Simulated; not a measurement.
# Scatterers in a linear Ni chain, part 3 of 7

Which defect blocks the current most, and in which spin?

DFT PBE, plane waves, PAW; relaxation of a chain's period (the session's first sound run).

So far, absolute moment (μB): step 2 (relaxation of atoms and period) 1.19; step 3 (channels of the lead, other starting moments, k-mesh 1×1×37) 1.18.

**4. Relaxing the junction, 15 atoms**

This step: DFT PBE, plane waves, PAW; relaxation of a junction in a chain, ends held.

System of this step: linear Ni chain, O placed at the side, bridge site. The cell holds 15 atoms: 14 Ni and 1 O. Cell: a = 7.500 Å, b = 7.500 Å, c = 30.518 Å, α = 90.0°, β = 90.0°, γ = 90.0°. Regions: held atoms, 7 atoms (7 Ni); free atoms, 8 atoms (7 Ni and 1 O). Vacuum lies along a and b. The structure's axis is c.

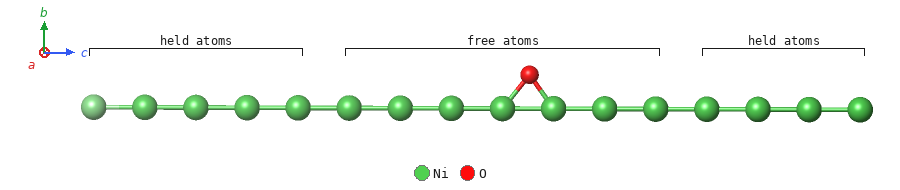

The cell of this step (nickel green, oxygen red). Some periodic images of atoms are drawn too.

8 atoms at the defect are free to relax, while 7 stay where the perfect chain has them, so that the ends still repeat as a lead.

File input.yaml:

```yaml
crystal:
  lattice:
    - [7.5, 0.0, 0.0]
    - [0.0, 7.5, 0.0]
    - [0.0, 0.0, 30.5176085856]
  atoms:
    - { symbol: Ni, position: [0.5, 0.5, 0.0], spin: 1.11 }
    - { symbol: Ni, position: [0.5, 0.5, 0.071428571], spin: 1.11 }
    - { symbol: Ni, position: [0.5, 0.5, 0.142857143], spin: 1.11 }
    - { symbol: Ni, position: [0.5, 0.5, 0.214285714], spin: 1.11 }
    - { symbol: Ni, position: [0.5, 0.5, 0.285714286], spin: 1.11 }
    - { symbol: Ni, position: [0.5, 0.5, 0.357142857], spin: 1.11 }
    - { symbol: Ni, position: [0.5, 0.5, 0.428571429], spin: 1.11 }
    - { symbol: Ni, position: [0.5, 0.5, 0.5], spin: 1.11 }
    - { symbol: Ni, position: [0.5, 0.5, 0.571428571], spin: 1.11 }
    - { symbol: Ni, position: [0.5, 0.5, 0.642857143], spin: 1.11 }
    - { symbol: Ni, position: [0.5, 0.5, 0.714285714], spin: 1.11 }
    - { symbol: Ni, position: [0.5, 0.5, 0.785714286], spin: 1.11 }
    - { symbol: Ni, position: [0.5, 0.5, 0.857142857], spin: 1.11 }
    - { symbol: Ni, position: [0.5, 0.5, 0.928571429], spin: 1.11 }
    - { symbol: O, position: [0.5, 0.691683942, 0.53778802], spin: 0.3 }
magnetization:
  spin_polarized: true
kpoints:
  mp_grid: { grid: [1, 1, 2] }
scf:
  occupations: { method: fermi_dirac, width: 0.05 }
hamiltonian:
  xc: pbe
relax:
  constraints: [{ sites: [0, 1, 2, 3, 11, 12, 13] }]
  f_tol: 0.03
  max_steps: 40
```

The run is started by

```
$ dft run input.yaml --threads 4 --pin off --max-ram 8192MiB --backend cpu --events-out ev --progress --plain --runs-dir out
```

Numbers of over 12 decimals in the logs are rounded to 6 here.

The program printed:

```text
[...]
Crystal: 15 atoms, lattice volume = 1716.615 Å³
Basis set: ecut = 420 eV, 33693 PW (Γ), exchange–correlation on 108×108×432 points (8 copies of the dense FFT grid, shifted against one another)
Bands: 165, of which v1, the nominal top of the filled ones, is band 129 counted from 1 (128 counted from 0)
Symmetry: 2 space group operations
[...]
k-points: 2
[...]
Starting moments: Σ|m| = 15.84 μB on 15 of 15 sites
[...]
SCF iter   1: F=—  HF=-82264.395854 eV  |F-HF|=—  |Δ(HF+E_count)|=         —  Δρ=2.84e-2 (↑2.84e-2 ↓1.43e-2)  dr2=2.33e1  dr2_m=1.53e0  M=17.403 μB ∫|m|=17.574 μB  β_m=0.30  ethr=3.10e-3  ⟨swp⟩=7.8  Hψ=2887  notcnv=0  defer=16
[...]
SCF iter  30: F=-82284.511894 eV  HF=-82284.511915 eV  |F-HF|=2.09e-5  |Δ(HF+E_count)|=   1.03e-6  Δρ=3.15e-5 (↑4.25e-6 ↓3.15e-5)  dr2=2.23e-5  dr2_m=3.34e-6  M=15.754 μB ∫|m|=16.395 μB  ethr=4.30e-10  ⟨swp⟩=1.0  Hψ=1820  notcnv=0
[...]
SCF 1 converged in 30 iterations: F = -82284.511894 eV  dr2 = 2.23e-5
[...]
relax step   1: F+E_penalty+E_count = -82284.51189416 eV  Δ(F+E_penalty+E_count) = +0.000e0 eV  max|allowed force component| = 2.217e0 eV/Å  Δτ_max = 0.0000 Å  (30 SCF iters, dr2 threshold 2.25e-5 eV, accepted)
[...]
Starting moments: Σ|m| = 15.84 μB on 15 of 15 sites; this step starts from the density that it was given
[...]
SCF iter  10: F=-82284.661635 eV  HF=-82284.661662 eV  |F-HF|=2.72e-5  |Δ(HF+E_count)|=   1.66e-6  Δρ=4.88e-5 (↑4.23e-6 ↓4.88e-5)  dr2=3.32e-5  dr2_m=1.00e-5  M=15.573 μB ∫|m|=16.208 μB  ethr=9.93e-9  ⟨swp⟩=2.0  Hψ=1621  notcnv=0
SCF 2 converged in 10 iterations: F = -82284.661635 eV  dr2 = 3.32e-5
relax step   2: F+E_penalty+E_count = -82284.66163479 eV  Δ(F+E_penalty+E_count) = -1.497e-1 eV  max|allowed force component| = 1.629e0 eV/Å  Δτ_max = 0.0612 Å  (10 SCF iters, dr2 threshold 1.00e-4 eV, accepted)
SCF iter   1: F=—  HF=-82284.712852 eV  |F-HF|=—  |Δ(HF+E_count)|=         —  Δρ=7.20e-3 (↑4.77e-3 ↓7.20e-3)  dr2=5.36e-1  dr2_m=2.58e-1  M=15.198 μB ∫|m|=15.843 μB  β_m=0.30  ethr=1.75e-3  ⟨swp⟩=5.5  Hψ=1778  notcnv=0  defer=12
[...]
SCF iter  13: F=-82284.910509 eV  HF=-82284.910587 eV  |F-HF|=7.84e-5  |Δ(HF+E_count)|=   1.83e-6  Δρ=6.49e-5 (↑5.34e-6 ↓6.49e-5)  dr2=8.64e-5  dr2_m=1.53e-5  M=15.181 μB ∫|m|=15.832 μB  ethr=6.57e-9  ⟨swp⟩=1.5  Hψ=1854  notcnv=0
SCF 3 converged in 13 iterations: F = -82284.910509 eV  dr2 = 8.64e-5
[...]
relax step   3: F+E_penalty+E_count = -82284.91050862 eV  Δ(F+E_penalty+E_count) = -2.489e-1 eV  max|allowed force component| = 7.665e-1 eV/Å  Δτ_max = 0.1954 Å  (13 SCF iters, dr2 threshold 1.00e-4 eV, accepted)
[... from here on, the SCF cycles and remarks between the steps are left out ...]
relax step   4: F+E_penalty+E_count = -82285.19604383 eV  Δ(F+E_penalty+E_count) = -2.855e-1 eV  max|allowed force component| = 5.931e-1 eV/Å  Δτ_max = 0.1959 Å  (76 SCF iters, dr2 threshold 1.00e-4 eV, accepted)
relax step   5: F+E_penalty+E_count = -82285.49934183 eV  Δ(F+E_penalty+E_count) = -3.033e-1 eV  max|allowed force component| = 1.034e0 eV/Å  Δτ_max = 0.2000 Å  (9 SCF iters, dr2 threshold 7.79e-5 eV, accepted)
relax step   6: F+E_penalty+E_count = -82285.73377253 eV  Δ(F+E_penalty+E_count) = -2.344e-1 eV  max|allowed force component| = 4.280e-1 eV/Å  Δτ_max = 0.1918 Å  (11 SCF iters, dr2 threshold 1.00e-4 eV, accepted)
relax step   7: F+E_penalty+E_count = -82285.80792577 eV  Δ(F+E_penalty+E_count) = -7.415e-2 eV  max|allowed force component| = 3.405e-1 eV/Å  Δτ_max = 0.2000 Å  (13 SCF iters, dr2 threshold 3.14e-5 eV, accepted)
relax step   8: F+E_penalty+E_count = -82285.88969192 eV  Δ(F+E_penalty+E_count) = -8.177e-2 eV  max|allowed force component| = 3.622e-1 eV/Å  Δτ_max = 0.2000 Å  (13 SCF iters, dr2 threshold 1.99e-5 eV, accepted)
relax step   9: F+E_penalty+E_count = -82286.01099174 eV  Δ(F+E_penalty+E_count) = -1.213e-1 eV  max|allowed force component| = 8.376e-1 eV/Å  Δτ_max = 0.1951 Å  (10 SCF iters, dr2 threshold 8.30e-5 eV, accepted)
relax step  10: F+E_penalty+E_count = -82286.08704028 eV  Δ(F+E_penalty+E_count) = -7.605e-2 eV  max|allowed force component| = 6.807e-1 eV/Å  Δτ_max = 0.1935 Å  (10 SCF iters, dr2 threshold 1.00e-4 eV, accepted)
relax step  11: F+E_penalty+E_count = -82286.15156772 eV  Δ(F+E_penalty+E_count) = -6.453e-2 eV  max|allowed force component| = 3.134e-1 eV/Å  Δτ_max = 0.2000 Å  (9 SCF iters, dr2 threshold 1.00e-4 eV, accepted)
relax step  12: F+E_penalty+E_count = -82286.16546696 eV  Δ(F+E_penalty+E_count) = -1.390e-2 eV  max|allowed force component| = 6.730e-2 eV/Å  Δτ_max = 0.1479 Å  (8 SCF iters, dr2 threshold 2.08e-5 eV, accepted)
relax step  13: F+E_penalty+E_count = -82286.16679132 eV  Δ(F+E_penalty+E_count) = -1.324e-3 eV  max|allowed force component| = 3.999e-2 eV/Å  Δτ_max = 0.0497 Å  (13 SCF iters, accepted)
SCF iter   1: F=—  HF=-82286.163265 eV  |F-HF|=—  |Δ(HF+E_count)|=         —  Δρ=1.37e-3 (↑7.82e-4 ↓1.37e-3)  dr2=2.10e-2  dr2_m=6.53e-3  M=15.811 μB ∫|m|=16.846 μB  β_m=0.30  ethr=5.44e-5  ⟨swp⟩=4.0  Hψ=1625  notcnv=0  defer=71
[...]
SCF iter  12: F=-82286.167709 eV  HF=-82286.167709 eV  |F-HF|=8.59e-8  |Δ(HF+E_count)|=   1.25e-9  Δρ=2.11e-6 (↑3.25e-7 ↓2.11e-6)  dr2=9.09e-8  dr2_m=1.52e-8  M=15.807 μB ∫|m|=16.844 μB  ethr=1.24e-11  ⟨swp⟩=1.5  Hψ=1840  notcnv=0
SCF 14 converged in 12 iterations: F = -82286.167709 eV  dr2 = 9.09e-8
relax step  14: F+E_penalty+E_count = -82286.16770901 eV  Δ(F+E_penalty+E_count) = -9.177e-4 eV  max|allowed force component| = 7.752e-3 eV/Å  Δτ_max = 0.0350 Å  (12 SCF iters, accepted)
NSCF: frozen V_eff on 2 k-points
the band table was solved once a step of the walk had ended and its energy, with any forces and stress, was formed, with the checks that follow a solve (3290 applications of the Hamiltonian). They found nothing against the state; the energy, forces and stress were not computed again (output.eigenvalues in the input reference)
SCF converged after 12 iterations
Magnetization: 15.8068 μB (136.9034 up, 121.0966 down)
Absolute magnetization: 16.8483 μB (∫|ρ↑−ρ↓|, with the PAW one-centre terms)
[...]
Per-site moments (μB) at R_I (Å): [(1.104471, 0.899180), (1.098265, 0.899180), (1.121296, 0.899180), (1.084559, 0.899180), (1.042627, 0.921324), (1.032406, 0.914594), (1.013986, 0.914594), (1.019459, 0.714598), (1.013021, 0.713759), (1.005650, 0.916364), (1.026947, 0.916364), (1.102067, 0.899180), (1.101583, 0.899180), (1.109731, 0.899180), (0.356494, 0.713759)]
Free energy (F): -82286.167709 eV
[...]
Internal energy: -82285.869512 eV  (E = F + TS)
E sigma→0 (E₀):  -82286.018611 eV
Entropy (-TS):   -0.298197 eV (-19.880 meV/atom)
Fermi energy:    -2.748236 eV
[...]
--- Forces (eV/Å), atoms counted from 1 ---
  atom   1  Ni     0.00000000     0.00813850     0.02577335
  atom   2  Ni     0.00000000    -0.00803696     0.00921648
  atom   3  Ni     0.00000000     0.08122383     0.13310553
  atom   4  Ni     0.00000000    -0.11209717     0.58763451
  atom   5  Ni     0.00000000    -0.00062417     0.00268166
  atom   6  Ni     0.00000000    -0.00210887    -0.00226812
  atom   7  Ni     0.00000000     0.00038393     0.00073431
  atom   8  Ni     0.00000000    -0.00387592    -0.00290368
  atom   9  Ni     0.00000000    -0.00036346    -0.00467364
  atom  10  Ni     0.00000000    -0.00264329     0.00104707
  atom  11  Ni     0.00000000    -0.00082117     0.00012698
  atom  12  Ni     0.00000000     0.13506711    -0.58844557
  atom  13  Ni     0.00000000    -0.09480864    -0.12790893
  atom  14  Ni     0.00000000    -0.00007131    -0.04188163
  atom  15  O      0.00000000     0.00069259     0.00775198
  max |Σ_I F_I| component: 5.50e-5 eV/Å
--- Band table (eV) ---
  k-point 0 ↑: bands = [... 125 lower, -3.6684, -3.6614, -3.6244, -3.5888, -3.5674, -3.5586, -3.5236, -3.5066, ... 32 higher]
  k-point 1 ↑: bands = [... 125 lower, -3.6537, -3.6415, -3.6018, -3.5879, -3.5666, -3.5258, -3.5066, -3.4887, ... 32 higher]
  k-point 0 ↓: bands = [... 125 lower, -2.6033, -2.5756, -2.5422, -2.5220, -2.4342, -2.4289, -2.3919, -2.3722, ... 32 higher]
  k-point 1 ↓: bands = [... 125 lower, -2.6210, -2.5682, -2.5113, -2.5017, -2.4950, -2.3980, -2.3580, -2.2864, ... 32 higher]
--- Relaxed structure (14 steps of the walk, 14 accepted, 0 SCFs on fresh bases) ---
  F+E_penalty+E_count = -82286.16770901 eV   max|allowed force component| = 7.752e-3 eV/Å
  atoms:
    - { symbol: Ni, position: [0.5, 0.5, 0.0] }
    - { symbol: Ni, position: [0.5, 0.5, 0.071428571] }
    - { symbol: Ni, position: [0.5, 0.5, 0.142857] }
    - { symbol: Ni, position: [0.5, 0.5, 0.214286] }
    - { symbol: Ni, position: [0.5, 0.609649, 0.283517] }
    - { symbol: Ni, position: [0.5, 0.474587, 0.348745] }
    - { symbol: Ni, position: [0.5, 0.618380, 0.412225] }
    - { symbol: Ni, position: [0.5, 0.471006, 0.475751] }
    - { symbol: Ni, position: [0.5, 0.452501, 0.587709] }
    - { symbol: Ni, position: [0.5, 0.576624, 0.654231] }
    - { symbol: Ni, position: [0.5, 0.410611, 0.714516] }
    - { symbol: Ni, position: [0.5, 0.5, 0.785714] }
    - { symbol: Ni, position: [0.5, 0.5, 0.857143] }
    - { symbol: Ni, position: [0.5, 0.5, 0.928571] }
    - { symbol: O, position: [0.5, 0.498060, 0.532126] }
```

Wall time 13 min (4 threads of Arm Neoverse V1, shared host); peak memory 5.3 GiB; 49 min of CPU time.

The steps of the relaxation:

```csv
step,energy less that of the first step (eV),largest force component (eV/Å)
1,0.0000,2.2174
2,-0.1497,1.6293
3,-0.3986,0.7665
4,-0.6842,0.5931
5,-0.9874,1.0335
6,-1.2219,0.4280
7,-1.2960,0.3405
8,-1.3778,0.3622
9,-1.4991,0.8376
10,-1.5751,0.6807
11,-1.6397,0.3134
12,-1.6536,0.0673
13,-1.6549,0.0400
14,-1.6558,0.0078
```

Forces are held to the 2 operations that the run works with; a distortion that breaks them can't arise in this run.

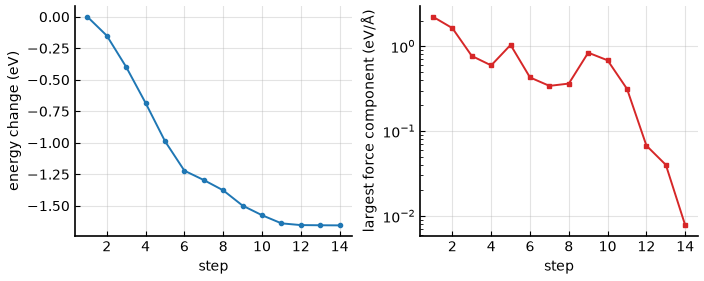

Energy and largest force along the relaxation.

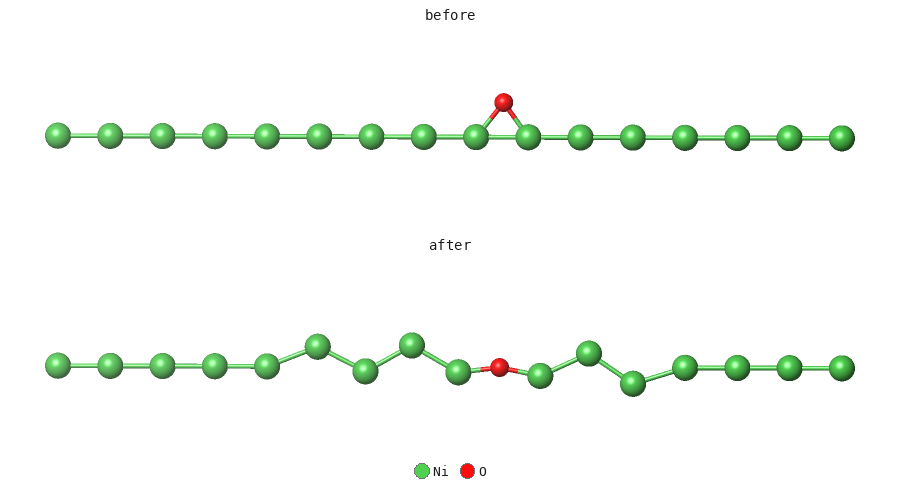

The structure before and after the relaxation, drawn at the same scale.

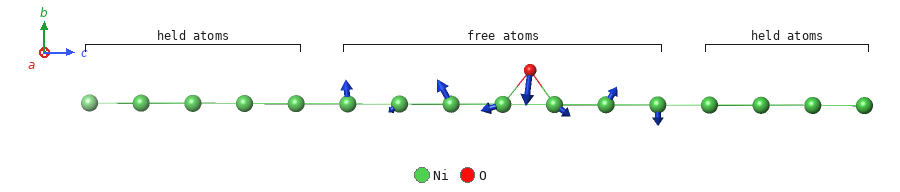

Displacements in the relaxation, scaled; the longest in the cell stands for 1.46 Å. Some periodic images of atoms are drawn too.

The atoms that moved most (Å):

```csv
atom,dx,dy,dz,length
O15,0.000,-1.452,-0.173,1.462
Ni7,0.000,0.888,-0.499,1.018
Ni5,0.000,0.822,-0.067,0.825
Ni8,0.000,-0.217,-0.740,0.771
Ni10,0.000,0.575,0.347,0.671
Ni11,0.000,-0.670,0.007,0.670
Ni9,0.000,-0.356,0.497,0.611
Ni6,0.000,-0.191,-0.256,0.319
```

Numbers from this step:

* energy at zero smearing: -82286.0186 eV
* total moment: 15.81 μB
* absolute moment: 16.85 μB

Site moment by atom:

```csv
atom,site moment (μB)
Ni1,1.10
Ni2,1.10
Ni3,1.12
Ni4,1.08
Ni5,1.04
Ni6,1.03
Ni7,1.01
Ni8,1.02
Ni9,1.01
Ni10,1.01
Ni11,1.03
Ni12,1.10
Ni13,1.10
Ni14,1.11
O15,0.36
```

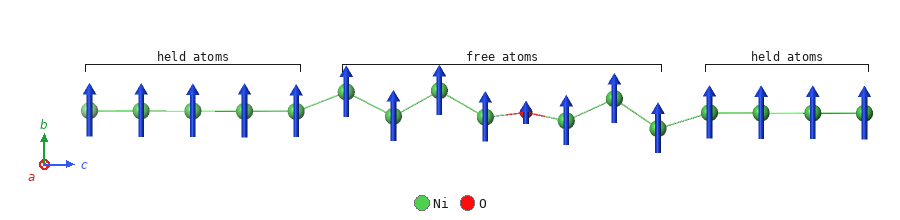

Site moment as arrows, the longest 1.12 μB. Up and down stand for the sign. Arrows give size and sign along the axis of quantisation, drawn up and down the page. Each arrow also spans its atom, so small moments look longer than they are. Some periodic images of atoms are drawn too.

The largest force component on a free atom ends at 0.008 eV/Å, under the limit of 0.03. O ends nearest to Ni at 1.73 Å and Ni at 1.73 Å; its sphere holds +0.36 μB. 6 atoms of the wire itself, hydrogen apart, moved by over 0.45 Å, up to 1.02 Å.

[end of part 3 of 7]

[Logs are printed without paths, hosts, clocks, repeated set-up lines and the standing remarks that a program may print on its own settings, such as how far it seeks lower states.]

[Hosts, paths, dates, database ids (printed as entryN), source tags and the programs' standing remarks are cut or masked in the printed files.]
